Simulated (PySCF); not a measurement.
## Electronic structure of H$_{10}$O$_{5}$ in real space

```xyz
15

O     0.4439    0.2816    0.0923
H     0.2997    0.7797   -0.7352
H     1.4148    0.2114    0.1262
O     0.1576    2.2671    1.8148
H     0.1485    1.4441    1.2523
H    -0.7589    2.5032    1.9722
O     1.8545    3.4072    0.1802
H     1.1829    3.1470    0.8686
H     2.1382    4.3025    0.3756
O     0.5202    2.1842   -1.9635
H     1.0318    2.7651   -1.3713
H     1.1146    1.9570   -2.6827
O     3.1795    0.9657    0.0086
H     2.9086    1.8957    0.1254
H     3.8422    0.7949    0.6812
```

Geometry: PBE0-D3(BJ)/def2-SVPD.

All numbers below come from wB97M-D3(BJ)/def2-SVPD, SCF density, gas phase (PySCF 2.14.0).

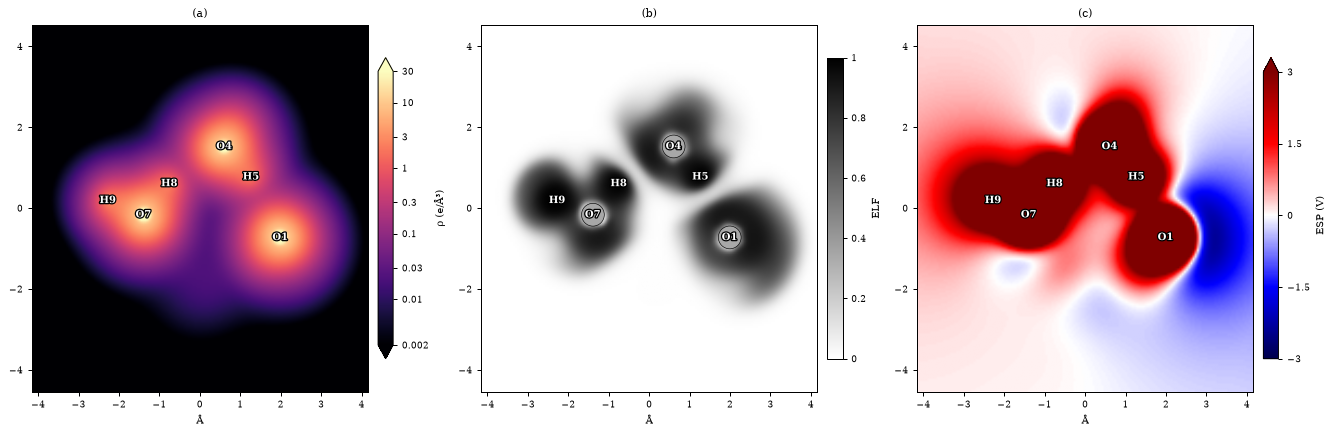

Figure 1. (a) total electron density; (b) electron localisation function; (c) electrostatic potential on the plane of atoms H8, O7 and H9. Grey discs cover the atomic cores in the ELF map.

> What do the fields say about this system?

Atoms in the plane: O and H.
O4···H8 (1.65 Å): the density falls to about 0.33 e/Å³ on the way; the ELF dips to about 0.15 between them; a closed-shell contact with the geometry of a hydrogen bond.
O–H (0.96 Å): the density is about 3.7 e/Å³ at the midpoint; the ELF climbs to about 1 towards the hydrogen, as it does in any bond to H: a covalent bond by its length.
The ELF also peaks beside O1 and O7, away from the bonds: lone-pair regions.
Outside the dense part of the complex the potential is most negative (−2.4 V) near O1.

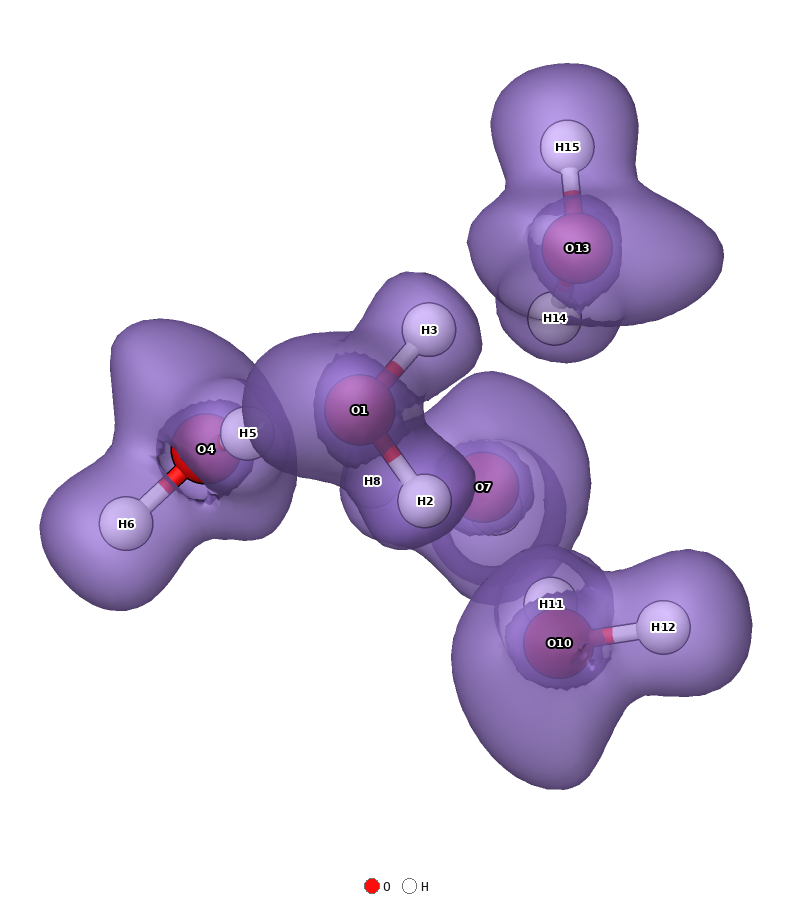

Figure 2. Isosurface of the electron localisation function at 0.75 (purple), seen at a tilt. Core shells and regions of very low density are left out.

> What do the ELF domains correspond to?

At this value the surface marks out five joined regions spread over several atoms (H, O), in which their bonds and any lone pairs are merged.

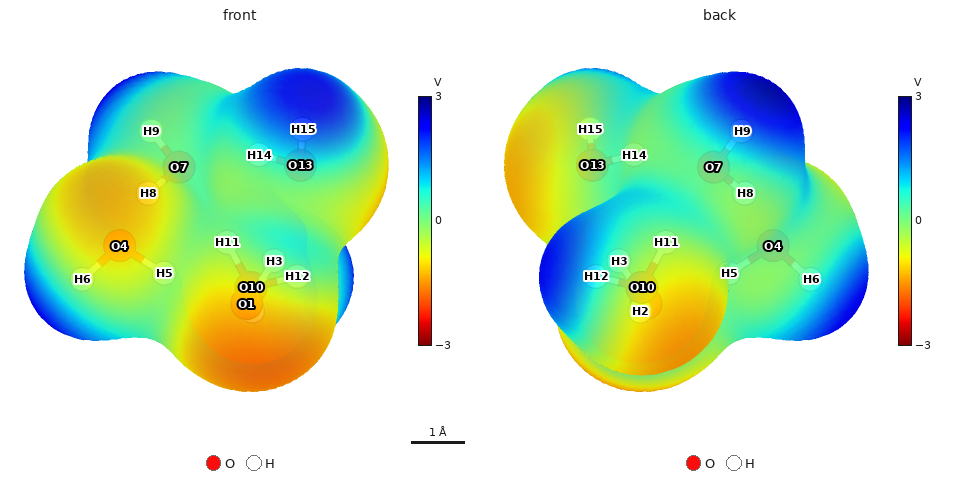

Figure 3. The molecular electrostatic potential painted on the density surface at 0.002 e/bohr³, seen from the front and from behind; red is negative and blue positive.

> Which sites attract a positive test charge, and which a negative one?

A positive charge is drawn to the negative regions and a negative charge to the positive ones. The most negative region (about −1.8 V, or −42 kcal/mol for a unit charge) lies over O1, the most positive (about +2.7 V, or +62 kcal/mol for a unit charge) over H9. O1 is a likely acceptor of a hydrogen bond.

Timing: the PySCF run behind this (15 atoms in its input) took 54 s on one thread of AMD EPYC 9R45, with a peak memory of 0.8 GiB. The host was shared with other jobs.
